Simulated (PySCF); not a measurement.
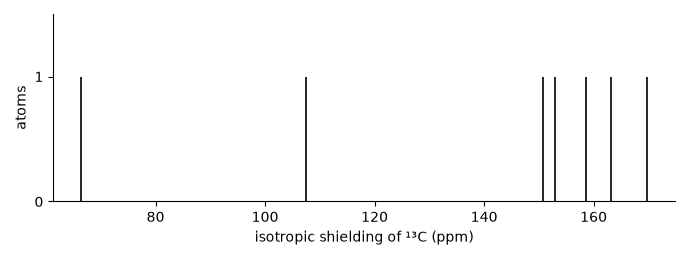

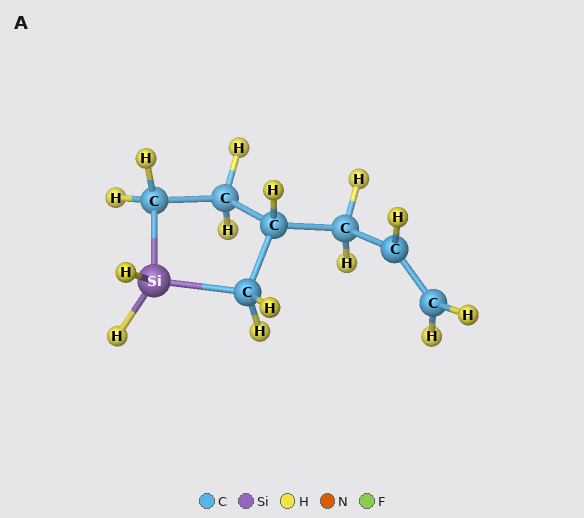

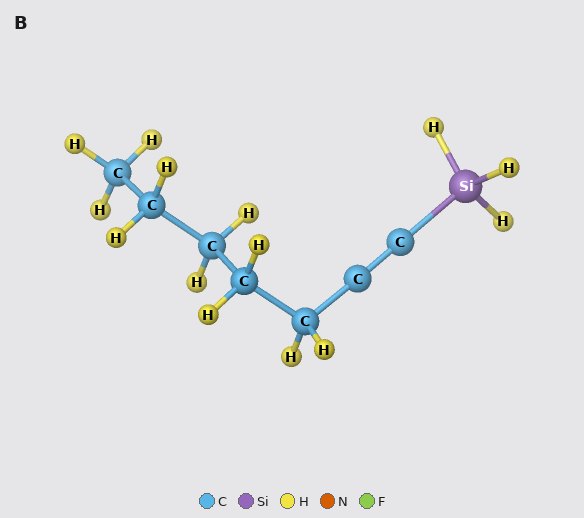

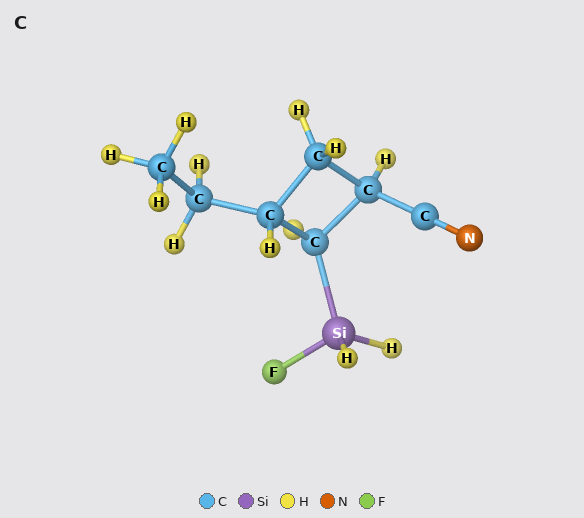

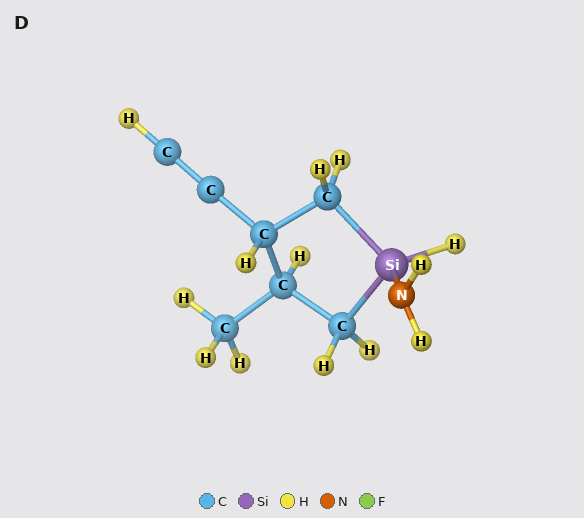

The sticks are computed shieldings of one of the molecules, for one fixed geometry (GFN2-xTB) with near-equal lines merged to their mean. Low shielding means a high chemical shift. Method: GIAO PBE0/pcSseg-1 NMR shielding, non-relativistic, gas phase (PySCF 2.14.0).

Question: Match the spectrum to a structure.

Answer: B, `CCCCCC#C[SiH3]`. Its 7 C atoms give lines at 66.5, 107.5, 150.7, 153.0, 158.6, 163.3, 169.7 ppm.

The geometry is semi-empirical. Around Si such bond lengths and angles can be off by a tenth of an ångström or more and by several degrees, and values that hang on the shape move with them.

Run times: 4 timed runs behind this (PBE0/pcSseg-1 NMR shielding; inputs of 22 atoms) needed 41 to 56 s of wall time each, on one thread of Arm Neoverse V1 or Arm Neoverse V2. The hosts were shared with other jobs.
